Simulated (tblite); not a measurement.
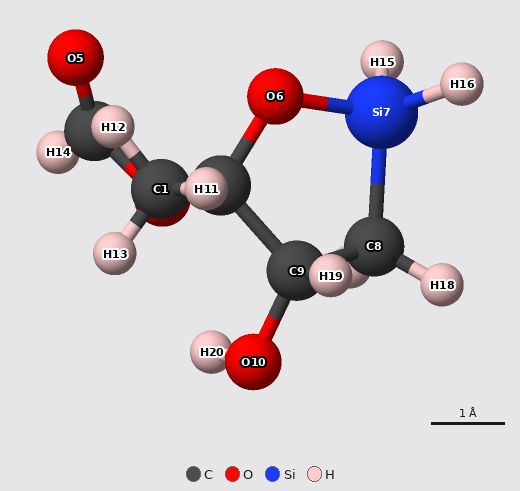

*The starting structure (ball-and-stick view, seen at a tilt; atoms are numbered from 1 in the order of the input).*

# Run report: C5H10O4Si, geometry relaxation

- system: C5H10O4Si
- method: GFN2-xTB geometry optimisation, gas phase (tblite 0.8.0)

## Input
```
{"job": {"xc": "GFN2-xTB", "basis": "xTB", "kind": "relax"}, "charge": 0, "multiplicity": 1}
C     -1.614200     0.304800     1.182200
C     -0.365800     0.219500     0.311200
O     -0.400700     1.164500    -0.769500
C     -0.388700     2.496000    -0.485000
O     -0.360000     3.009500     0.630800
O      0.813200     0.371700     1.134900
Si     2.099300    -0.522900     0.517400
C      1.158800    -1.410400    -0.832800
C     -0.285000    -1.218200    -0.341500
O     -1.209900    -1.377900    -1.419100
H     -1.652900    -0.498600     1.924500
H     -1.660600     1.239800     1.751400
H     -2.533300     0.262000     0.579500
H     -0.403500     3.056100    -1.422200
H      3.148200     0.366500    -0.029700
H      2.584000    -1.472000     1.562600
H      1.307500    -0.938000    -1.808900
H      1.402400    -2.481300    -0.927900
H     -0.517400    -1.983100     0.412400
H     -1.126500    -0.577500    -1.973300
```

The first line tells a small driver script what to run in tblite; the rest is the geometry in Å.

Machine: 1 CPU thread, shared host.

Command:
```bash
OMP_NUM_THREADS=1 python <driver script> task.json out
```

## Log
```
step      E/eV     max force
  0    -921.13622    3.152
  1    -921.26989    4.315
  2    -921.39597    0.535
  3    -921.42139    0.328
  4    -921.44237    0.256
  5    -921.45003    0.242
  6    -921.46587    0.263
  7    -921.47565    0.268
  8    -921.48371    0.187
  9    -921.48737    0.138
 10    -921.48948    0.113
 11    -921.49091    0.076
 12    -921.49234    0.094
 13    -921.49377    0.105
 14    -921.49508    0.092
 15    -921.49602    0.070
 16    -921.49666    0.060
 17    -921.49719    0.070
 18    -921.49778    0.074
 19    -921.49843    0.057
 20    -921.49908    0.056
 21    -921.49968    0.062
 22    -921.50023    0.055
 23    -921.50072    0.042
 24    -921.50113    0.039
 25    -921.50113    0.039
 26    -921.50131    0.035
 27    -921.50165    0.032
 28    -921.50174    0.034
 29    -921.50196    0.031
 30    -921.50212    0.030
 31    -921.50226    0.026
 32    -921.50236    0.025
 33    -921.50248    0.022
 34    -921.50260    0.025
 35    -921.50273    0.031
 36    -921.50288    0.033
 37    -921.50304    0.030
 38    -921.50318    0.027
 39    -921.50333    0.028
 40    -921.50349    0.034
 41    -921.50368    0.037
 42    -921.50389    0.033
 43    -921.50410    0.037
 44    -921.50430    0.030
 45    -921.50447    0.034
 46    -921.50462    0.031
 47    -921.50475    0.032
 48    -921.50489    0.038
 49    -921.50504    0.032
 50    -921.50519    0.029
 51    -921.50533    0.024
 52    -921.50544    0.033
 53    -921.50555    0.034
 54    -921.50565    0.023
 55    -921.50574    0.018
 56    -921.50581    0.015
 57    -921.50586    0.018
 58    -921.50592    0.020
 59    -921.50599    0.023
 60    -921.50608    0.024
 61    -921.50617    0.028
 62    -921.50625    0.021
 63    -921.50630    0.012
 64    -921.50634    0.011
 65    -921.50636    0.013
 66    -921.50638    0.011
 67    -921.50640    0.009
 68    -921.50642    0.009
 69    -921.50644    0.011
 70    -921.50646    0.012
 71    -921.50648    0.011
 72    -921.50651    0.011
 73    -921.50652    0.010
 74    -921.50654    0.011
 75    -921.50655    0.010
 76    -921.50656    0.007
 77    -921.50657    0.007
 78    -921.50658    0.008
 79    -921.50659    0.007
 80    -921.50660    0.006
 81    -921.50661    0.005
 82    -921.50661    0.006
 83    -921.50662    0.007
 84    -921.50663    0.007
 85    -921.50663    0.006
 86    -921.50664    0.005
 87    -921.50665    0.006
 88    -921.50665    0.005
 89    -921.50665    0.005
 90    -921.50666    0.005
 91    -921.50666    0.005
 92    -921.50667    0.005
 93    -921.50667    0.007
 94    -921.50668    0.007
 95    -921.50668    0.008
 96    -921.50669    0.010
 97    -921.50670    0.009
 98    -921.50670    0.005
 99    -921.50671    0.004
```

## Trajectory as extended XYZ (Å, eV, eV/Å), 11 of the 12 frames kept, from step=0 to step=99
```
20
Properties=species:S:1:pos:R:3:forces:R:3 step=0 energy=-921.13622
C    -1.6142    0.3048    1.1822   -0.6150   0.4210   0.4360
C    -0.3658    0.2195    0.3112    0.4750  -0.8920   0.9880
O    -0.4007    1.1645   -0.7695    0.2350   0.9390   0.6380
C    -0.3887    2.4960   -0.4850    0.1140  -0.0590   2.8010
O    -0.3600    3.0095    0.6308   -0.1060  -1.2700  -2.8830
O     0.8132    0.3717    1.1349   -0.5530  -0.6940  -1.7030
Si    2.0993   -0.5229    0.5174    0.4800   0.6130   1.0200
C     1.1588   -1.4104   -0.8328   -0.1050  -0.4660  -0.0090
C    -0.2850   -1.2182   -0.3415   -0.0770   0.3580  -1.2160
O    -1.2099   -1.3779   -1.4191    0.3120   0.6490   0.6770
H    -1.6529   -0.4986    1.9245    0.2310   0.0470  -0.3430
H    -1.6606    1.2398    1.7514    0.2750  -0.0610  -0.2310
H    -2.5333    0.2620    0.5795    0.4490  -0.1370  -0.0310
H    -0.4035    3.0561   -1.4222    0.0060   0.0080  -0.1320
H     3.1482    0.3665   -0.0297   -0.3120  -0.1530   0.2150
H     2.5840   -1.4720    1.5626   -0.2700   0.4890  -0.3100
H     1.3075   -0.9380   -1.8089   -0.1820  -0.1330   0.1250
H     1.4024   -2.4813   -0.9279   -0.2030   0.4800  -0.0790
H    -0.5174   -1.9831    0.4124   -0.1000   0.3380  -0.1930
H    -1.1265   -0.5775   -1.9733   -0.0520  -0.4790   0.2300
20
Properties=species:S:1:pos:R:3:forces:R:3 step=9 energy=-921.48737
C    -1.6016    0.3070    1.2006    0.0160  -0.0200  -0.0090
C    -0.3546    0.1763    0.3386   -0.0120  -0.0700   0.0590
O    -0.3877    1.1516   -0.7298    0.0830  -0.0440   0.0700
C    -0.3784    2.4451   -0.4448   -0.0130   0.0490  -0.0540
O    -0.3686    2.9888    0.6136    0.0070  -0.0830  -0.0110
O     0.8024    0.3306    1.0794    0.0170  -0.0170  -0.0370
Si    2.1135   -0.5028    0.5274   -0.0060   0.0150   0.0220
C     1.1497   -1.4056   -0.8395    0.0290   0.0210   0.0030
C    -0.2958   -1.1984   -0.3805    0.0140  -0.0410   0.0420
O    -1.2657   -1.3177   -1.3758    0.0150   0.0040  -0.0180
H    -1.6271   -0.5080    1.9192    0.0320   0.0770   0.0330
H    -1.5915    1.2611    1.7203   -0.0230  -0.0390   0.0260
H    -2.4721    0.2372    0.5518   -0.0250   0.0140   0.0390
H    -0.3912    2.9749   -1.4133    0.0310   0.1140  -0.0720
H     3.1294    0.4110    0.0162   -0.0590   0.0120   0.0320
H     2.5433   -1.3908    1.6009   -0.0150   0.0690   0.0230
H     1.2993   -0.9384   -1.8129   -0.0450   0.0030  -0.0300
H     1.3700   -2.4634   -0.9439   -0.0210  -0.0190  -0.0540
H    -0.5442   -1.9504    0.3735   -0.0220  -0.0650  -0.0160
H    -1.1343   -0.5976   -2.0041   -0.0050   0.0190  -0.0490
20
Properties=species:S:1:pos:R:3:forces:R:3 step=18 energy=-921.49778
C    -1.5967    0.3087    1.2091   -0.0160  -0.0010  -0.0040
C    -0.3543    0.1676    0.3430   -0.0280  -0.0310  -0.0130
O    -0.3651    1.1404   -0.7355   -0.0100  -0.0250   0.0580
C    -0.3656    2.4358   -0.4569   -0.0200   0.0070   0.0340
O    -0.3730    2.9713    0.6059    0.0100  -0.0060   0.0110
O     0.7971    0.3154    1.0870    0.0030  -0.0030  -0.0090
Si    2.1104   -0.5044    0.5267   -0.0070   0.0000  -0.0110
C     1.1451   -1.4077   -0.8460    0.0380   0.0200   0.0090
C    -0.3010   -1.2059   -0.3826    0.0120  -0.0270  -0.0080
O    -1.2655   -1.3136   -1.3855   -0.0010   0.0060  -0.0180
H    -1.6102   -0.4922    1.9430    0.0250   0.0120  -0.0010
H    -1.5884    1.2639    1.7257    0.0100   0.0110  -0.0160
H    -2.4753    0.2315    0.5733   -0.0290  -0.0060   0.0170
H    -0.3695    2.9808   -1.4186    0.0440  -0.0060  -0.0590
H     3.1078    0.4371    0.0296   -0.0330  -0.0180  -0.0070
H     2.5386   -1.3539    1.6301    0.0120   0.0070  -0.0190
H     1.2784   -0.9303   -1.8183    0.0110   0.0140   0.0150
H     1.3634   -2.4655   -0.9719   -0.0080   0.0330   0.0040
H    -0.5552   -1.9732    0.3537   -0.0190  -0.0010   0.0330
H    -1.1261   -0.5953   -2.0150    0.0060   0.0140  -0.0140
20
Properties=species:S:1:pos:R:3:forces:R:3 step=27 energy=-921.50165
C    -1.6010    0.3080    1.2155   -0.0120  -0.0060   0.0110
C    -0.3652    0.1585    0.3436    0.0010  -0.0010  -0.0090
O    -0.3680    1.1318   -0.7313   -0.0040  -0.0020  -0.0030
C    -0.3561    2.4284   -0.4582    0.0030  -0.0110  -0.0130
O    -0.3736    2.9694    0.6013    0.0070   0.0110   0.0140
O     0.7840    0.3033    1.0928    0.0050   0.0120   0.0160
Si    2.1031   -0.5027    0.5293    0.0020   0.0030  -0.0080
C     1.1430   -1.4038   -0.8461    0.0170   0.0070   0.0060
C    -0.3065   -1.2119   -0.3867    0.0120  -0.0120  -0.0130
O    -1.2600   -1.3145   -1.4009   -0.0120   0.0130   0.0060
H    -1.5938   -0.4808    1.9613   -0.0150  -0.0070   0.0270
H    -1.5832    1.2714    1.7163   -0.0060   0.0090   0.0020
H    -2.4924    0.2212    0.5996   -0.0030  -0.0200  -0.0090
H    -0.3315    2.9647   -1.4260    0.0220   0.0040  -0.0120
H     3.0860    0.4474    0.0228   -0.0060   0.0000  -0.0100
H     2.5487   -1.3392    1.6346    0.0040  -0.0060  -0.0170
H     1.2761   -0.9129   -1.8122    0.0030  -0.0030   0.0140
H     1.3656   -2.4585   -0.9851   -0.0050   0.0200   0.0100
H    -0.5656   -1.9808    0.3469   -0.0070  -0.0100  -0.0030
H    -1.1146   -0.5885   -2.0207   -0.0070  -0.0010  -0.0100
20
Properties=species:S:1:pos:R:3:forces:R:3 step=36 energy=-921.50288
C    -1.6062    0.3040    1.2195   -0.0050  -0.0030   0.0030
C    -0.3684    0.1575    0.3498    0.0070  -0.0050  -0.0150
O    -0.3728    1.1296   -0.7264    0.0060   0.0020  -0.0110
C    -0.3485    2.4269   -0.4588    0.0110   0.0000   0.0020
O    -0.3667    2.9727    0.5983    0.0040   0.0030   0.0040
O     0.7828    0.3054    1.0962   -0.0050   0.0010   0.0250
Si    2.1025   -0.4964    0.5275   -0.0040   0.0070   0.0040
C     1.1419   -1.3986   -0.8442    0.0150  -0.0060   0.0000
C    -0.3084   -1.2105   -0.3853    0.0120  -0.0170  -0.0260
O    -1.2634   -1.3087   -1.3989   -0.0160  -0.0080  -0.0050
H    -1.6005   -0.4775    1.9731    0.0130  -0.0110   0.0150
H    -1.5964    1.2717    1.7122   -0.0140   0.0150  -0.0040
H    -2.4931    0.2037    0.5991   -0.0120  -0.0010  -0.0020
H    -0.3089    2.9588   -1.4292    0.0080  -0.0010   0.0000
H     3.0820    0.4528    0.0133   -0.0040   0.0100   0.0020
H     2.5547   -1.3443    1.6210    0.0050   0.0080   0.0010
H     1.2800   -0.9099   -1.8104   -0.0260  -0.0100   0.0020
H     1.3690   -2.4526   -0.9767   -0.0100   0.0010  -0.0120
H    -0.5680   -1.9855    0.3424    0.0020   0.0150  -0.0010
H    -1.1169   -0.5883   -2.0253    0.0120   0.0020   0.0180
20
Properties=species:S:1:pos:R:3:forces:R:3 step=54 energy=-921.50565
C    -1.6235    0.2933    1.2165   -0.0070   0.0060  -0.0060
C    -0.3786    0.1486    0.3577    0.0140  -0.0090   0.0110
O    -0.3578    1.1219   -0.7173   -0.0100  -0.0020   0.0020
C    -0.2998    2.4183   -0.4511    0.0030  -0.0010   0.0050
O    -0.3255    2.9671    0.6044    0.0050  -0.0060  -0.0010
O     0.7642    0.2829    1.1186    0.0140   0.0080   0.0170
Si    2.0940   -0.4776    0.5171    0.0040   0.0050   0.0070
C     1.1325   -1.3930   -0.8476    0.0080   0.0010   0.0040
C    -0.3172   -1.2154   -0.3827    0.0030  -0.0120  -0.0120
O    -1.2740   -1.3066   -1.3949   -0.0050  -0.0110  -0.0130
H    -1.5859   -0.4515    2.0063   -0.0010   0.0060   0.0000
H    -1.6540    1.2825    1.6632   -0.0030   0.0130   0.0030
H    -2.5040    0.1286    0.6012   -0.0210   0.0010  -0.0100
H    -0.2211    2.9447   -1.4223   -0.0040   0.0100   0.0100
H     3.0355    0.5083   -0.0024   -0.0040  -0.0140  -0.0060
H     2.5866   -1.3155    1.6006    0.0000   0.0090  -0.0100
H     1.2553   -0.9054   -1.8163    0.0020  -0.0090   0.0000
H     1.3667   -2.4455   -0.9806    0.0020   0.0040  -0.0050
H    -0.5749   -1.9937    0.3414    0.0070   0.0020   0.0050
H    -1.1235   -0.5816   -2.0148   -0.0080   0.0000   0.0000
20
Properties=species:S:1:pos:R:3:forces:R:3 step=63 energy=-921.50630
C    -1.6314    0.2961    1.2104    0.0040  -0.0090  -0.0060
C    -0.3818    0.1449    0.3583    0.0100  -0.0060   0.0020
O    -0.3551    1.1198   -0.7152   -0.0080   0.0060   0.0010
C    -0.2871    2.4142   -0.4414    0.0050   0.0070   0.0030
O    -0.3055    2.9563    0.6177    0.0040  -0.0030   0.0030
O     0.7581    0.2760    1.1246    0.0100  -0.0020   0.0000
Si    2.0917   -0.4722    0.5150    0.0070   0.0030   0.0010
C     1.1335   -1.3929   -0.8484    0.0000   0.0030   0.0030
C    -0.3170   -1.2191   -0.3836   -0.0020  -0.0060  -0.0030
O    -1.2743   -1.3159   -1.3951   -0.0110   0.0000   0.0010
H    -1.5911   -0.4347    2.0129   -0.0020  -0.0030   0.0030
H    -1.6691    1.2925    1.6417   -0.0020  -0.0070  -0.0070
H    -2.5096    0.1151    0.5958   -0.0060   0.0080  -0.0070
H    -0.2076    2.9479   -1.4083   -0.0030   0.0030  -0.0040
H     3.0236    0.5156   -0.0181   -0.0020  -0.0020   0.0020
H     2.5993   -1.3006    1.5981   -0.0050   0.0060  -0.0070
H     1.2563   -0.9069   -1.8178   -0.0060  -0.0010   0.0000
H     1.3710   -2.4447   -0.9818   -0.0020   0.0040   0.0070
H    -0.5706   -1.9975    0.3418    0.0010   0.0000   0.0060
H    -1.1385   -0.5833   -2.0095    0.0080  -0.0010   0.0040
20
Properties=species:S:1:pos:R:3:forces:R:3 step=72 energy=-921.50651
C    -1.6343    0.2946    1.2067    0.0050   0.0030  -0.0010
C    -0.3821    0.1436    0.3587    0.0050   0.0000   0.0010
O    -0.3568    1.1203   -0.7138    0.0000   0.0040   0.0010
C    -0.2828    2.4140   -0.4369    0.0060   0.0050   0.0010
O    -0.2932    2.9536    0.6236    0.0020  -0.0090   0.0040
O     0.7577    0.2751    1.1250    0.0040   0.0000  -0.0010
Si    2.0922   -0.4689    0.5118    0.0020   0.0050   0.0060
C     1.1328   -1.3930   -0.8485    0.0020   0.0020   0.0040
C    -0.3171   -1.2206   -0.3818   -0.0020   0.0000  -0.0020
O    -1.2762   -1.3173   -1.3916   -0.0030  -0.0030  -0.0040
H    -1.5969   -0.4333    2.0120   -0.0040   0.0000  -0.0040
H    -1.6735    1.2928    1.6331   -0.0060  -0.0010   0.0090
H    -2.5104    0.1133    0.5886    0.0030  -0.0020   0.0000
H    -0.2071    2.9505   -1.4023   -0.0030  -0.0020  -0.0090
H     3.0227    0.5191   -0.0239   -0.0070  -0.0020   0.0020
H     2.6020   -1.2950    1.5954   -0.0010   0.0030  -0.0050
H     1.2523   -0.9093   -1.8194    0.0000  -0.0040  -0.0010
H     1.3724   -2.4446   -0.9780   -0.0020   0.0000  -0.0020
H    -0.5688   -1.9984    0.3450   -0.0010   0.0020   0.0010
H    -1.1382   -0.5857   -2.0067    0.0000  -0.0020  -0.0010
20
Properties=species:S:1:pos:R:3:forces:R:3 step=81 energy=-921.50661
C    -1.6359    0.2944    1.2051    0.0000   0.0010  -0.0010
C    -0.3818    0.1444    0.3593   -0.0010  -0.0020   0.0000
O    -0.3562    1.1207   -0.7135   -0.0040   0.0020   0.0030
C    -0.2784    2.4137   -0.4348    0.0030   0.0020   0.0000
O    -0.2821    2.9503    0.6272    0.0010   0.0000   0.0000
O     0.7577    0.2756    1.1257   -0.0020  -0.0030   0.0010
Si    2.0921   -0.4663    0.5102    0.0000   0.0030   0.0030
C     1.1321   -1.3931   -0.8480    0.0020   0.0000   0.0010
C    -0.3174   -1.2203   -0.3807   -0.0010  -0.0010  -0.0010
O    -1.2768   -1.3186   -1.3900   -0.0020   0.0010   0.0000
H    -1.6011   -0.4346    2.0095    0.0010  -0.0020  -0.0040
H    -1.6795    1.2915    1.6337    0.0050   0.0010   0.0000
H    -2.5092    0.1123    0.5834   -0.0030   0.0000   0.0030
H    -0.2075    2.9516   -1.3999    0.0010   0.0010  -0.0030
H     3.0189    0.5239   -0.0271   -0.0020   0.0000  -0.0010
H     2.6051   -1.2915    1.5926    0.0020   0.0010  -0.0010
H     1.2504   -0.9123   -1.8204    0.0010   0.0000   0.0000
H     1.3716   -2.4450   -0.9756    0.0000  -0.0020   0.0000
H    -0.5691   -1.9970    0.3474    0.0010  -0.0010   0.0000
H    -1.1381   -0.5890   -2.0072    0.0000  -0.0010  -0.0020
20
Properties=species:S:1:pos:R:3:forces:R:3 step=90 energy=-921.50666
C    -1.6371    0.2939    1.2044    0.0000   0.0000   0.0010
C    -0.3829    0.1444    0.3588   -0.0010  -0.0020   0.0010
O    -0.3571    1.1215   -0.7131   -0.0020  -0.0010   0.0020
C    -0.2760    2.4143   -0.4340    0.0050  -0.0010   0.0000
O    -0.2745    2.9504    0.6283   -0.0020  -0.0010   0.0000
O     0.7557    0.2744    1.1269    0.0000   0.0000  -0.0020
Si    2.0912   -0.4646    0.5103    0.0010   0.0020   0.0010
C     1.1318   -1.3935   -0.8469    0.0030   0.0000  -0.0020
C    -0.3180   -1.2203   -0.3809    0.0010  -0.0020   0.0000
O    -1.2775   -1.3199   -1.3900    0.0010   0.0010  -0.0010
H    -1.6031   -0.4382    2.0060   -0.0020   0.0010   0.0010
H    -1.6781    1.2899    1.6359    0.0010   0.0000   0.0020
H    -2.5111    0.1150    0.5827    0.0010   0.0030   0.0000
H    -0.2073    2.9525   -1.3992    0.0000   0.0000  -0.0010
H     3.0146    0.5275   -0.0294    0.0000   0.0010   0.0000
H     2.6086   -1.2885    1.5914   -0.0010   0.0020   0.0010
H     1.2516   -0.9139   -1.8197   -0.0020   0.0020  -0.0040
H     1.3712   -2.4456   -0.9732    0.0010  -0.0020   0.0010
H    -0.5691   -1.9967    0.3477   -0.0020  -0.0020   0.0010
H    -1.1381   -0.5919   -2.0089    0.0000   0.0010  -0.0010
20
Properties=species:S:1:pos:R:3:forces:R:3 step=99 energy=-921.50671
C    -1.6384    0.2937    1.2053    0.0000   0.0000   0.0000
C    -0.3847    0.1429    0.3592   -0.0010   0.0000   0.0000
O    -0.3593    1.1206   -0.7124    0.0020  -0.0020   0.0000
C    -0.2728    2.4130   -0.4330    0.0030  -0.0020   0.0000
O    -0.2672    2.9487    0.6294   -0.0020  -0.0020   0.0000
O     0.7536    0.2730    1.1274    0.0000   0.0010  -0.0010
Si    2.0905   -0.4616    0.5089   -0.0010   0.0020   0.0010
C     1.1318   -1.3939   -0.8467    0.0000   0.0010   0.0010
C    -0.3187   -1.2216   -0.3815    0.0000   0.0000   0.0010
O    -1.2766   -1.3213   -1.3920   -0.0010   0.0010   0.0010
H    -1.6082   -0.4414    2.0044    0.0000   0.0000  -0.0020
H    -1.6747    1.2882    1.6407    0.0000   0.0000   0.0000
H    -2.5132    0.1215    0.5828   -0.0010   0.0010   0.0000
H    -0.2038    2.9512   -1.3983   -0.0010  -0.0010   0.0010
H     3.0099    0.5334   -0.0326    0.0000  -0.0010  -0.0010
H     2.6108   -1.2816    1.5917    0.0010   0.0010  -0.0020
H     1.2504   -0.9164   -1.8208    0.0010   0.0010   0.0000
H     1.3731   -2.4459   -0.9705   -0.0020   0.0000   0.0000
H    -0.5708   -1.9984    0.3463    0.0010  -0.0010   0.0000
H    -1.1368   -0.5935   -2.0112    0.0010   0.0020   0.0010
```

## Key numbers

| quantity | value |
| --- | --- |
| outcome | converged |
| total energy | −921.5067 eV |
| wall time | 0.83 s |
| peak memory | 0.97 GiB |

Hardware used: one thread of Arm Neoverse V1. The machine was shared with other jobs.
